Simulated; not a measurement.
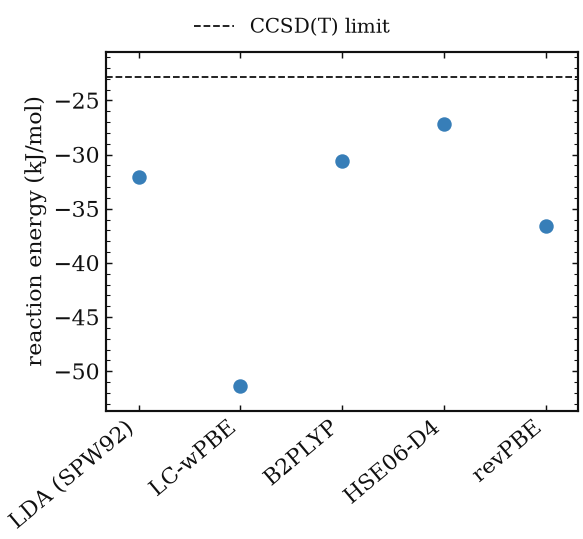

Electronic reaction energy of TiIF₃ ([F][Ti]([F])([F])[I]) + HF (F) → TiF₄ ([F][Ti]([F])([F])[F]) + HI (I) (SMILES in brackets) at several levels (functionals in def2-TZVPP unless a basis is named), isolated molecules at PBE0-D4 triple-zeta geometries, minima by their frequencies, no zero-point or thermal terms. The line is frozen-core CCSD(T) at the basis limit (MP2 extrapolated from triple and quadruple zeta, plus CCSD(T) less MP2 in a smaller set). B2PLYP holds a correlation term that converges slowly with the basis, so part of the distance to the limit is basis error. No dispersion term is added to LC-wPBE, B2PLYP and revPBE. Core potentials past Kr. The limit lies 8.0 kJ/mol from CCSD(T)/def2-TZVPP, so the line itself is uncertain by a part of that.

> What range do the values span, the line included?

From −51.4 kJ/mol (LC-wPBE) to −22.8 kJ/mol (CCSD(T) limit).

> Which level comes closest to the line (CCSD(T) limit), and which misses most?

Closest HSE06-D4 (−27.2 kJ/mol), against −22.8 kJ/mol; farthest LC-wPBE (−51.4 kJ/mol).

Caveats: no scalar relativity up to krypton; outer-core shells are correlated without core-valence functions, which makes the correlated values less sure; spin-orbit coupling is left out, and with I it can shift these values.
